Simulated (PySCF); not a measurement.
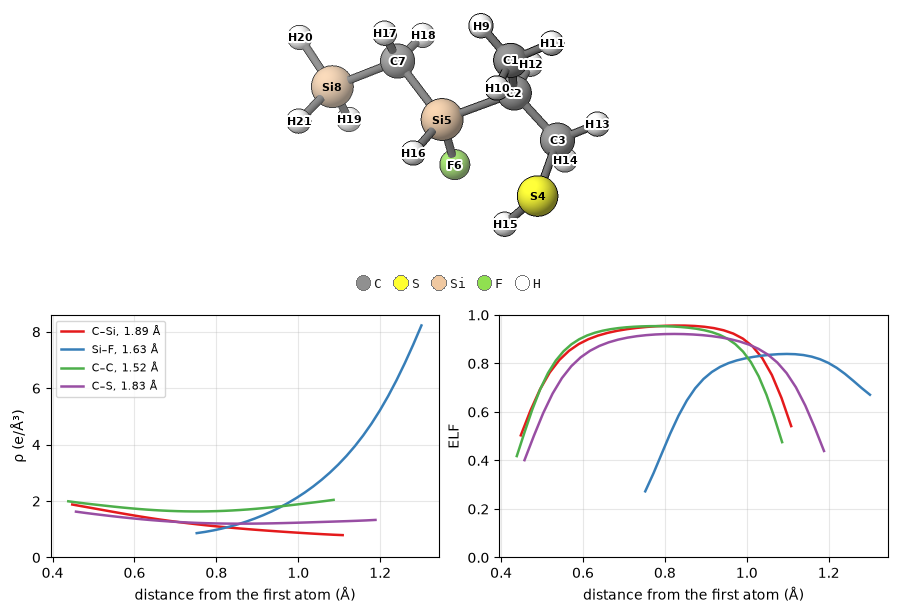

Figure. C4H13FSSi2. Electron density and ELF along straight lines between neighbouring atoms. The curves leave out the atomic cores. The structure is drawn too.

Geometry: GFN2-xTB.

Theory: PBE0/pcSseg-1, SCF density, gas phase, non-relativistic (PySCF).

```csv
atom,x (Å),y (Å),z (Å)
C,-1.6925,-1.4203,0.8093
C,-1.2819,-0.3914,-0.2417
C,-2.4096,0.6064,-0.4804
S,-2.7589,1.6843,0.9549
Si,0.3648,0.4625,0.2135
F,0.4787,1.7379,-0.7885
C,1.8459,-0.6647,-0.0949
Si,3.5224,0.2335,-0.0372
H,-0.9046,-2.1546,0.9584
H,-1.8887,-0.9296,1.7599
H,-2.5981,-1.9437,0.5044
H,-1.1477,-0.9207,-1.1947
H,-3.3505,0.0861,-0.6681
H,-2.1910,1.2576,-1.3247
H,-1.7975,2.5712,0.7169
H,0.3618,1.0709,1.5371
H,1.8473,-1.4603,0.6486
H,1.7445,-1.1549,-1.0637
H,3.5993,1.2151,-1.1160
H,4.5873,-0.7612,-0.2011
H,3.6599,0.8927,1.2623
```

> What can be read from the curves?

C–Si (1.89 Å): ρ at the midpoint is about 0.93 e/Å³; the ELF peaks at about 0.95 between the atoms (a shared electron pair).
Si–F (1.63 Å): ρ is about 1 e/Å³ halfway; the ELF peaks at about 0.85 in the valence shell of F, 0.5 Å from its nucleus, and is about 0.50 at the midpoint.
C–C (1.52 Å): ρ is about 1.6 e/Å³ halfway; the ELF peaks at about 0.95 between the atoms; localised, covalent bonding.
C–S (1.83 Å): ρ at the midpoint is about 1.2 e/Å³; the ELF peaks at about 0.90 between the atoms: localised, covalent bonding.

Timing: the PBE0/pcSseg-1 NMR shielding run behind this (21 atoms in its input) took 2.4 min (wall time) on one thread of Intel Xeon at 2.5 GHz, with a peak memory of 1.1 GiB. The host was shared with other jobs.
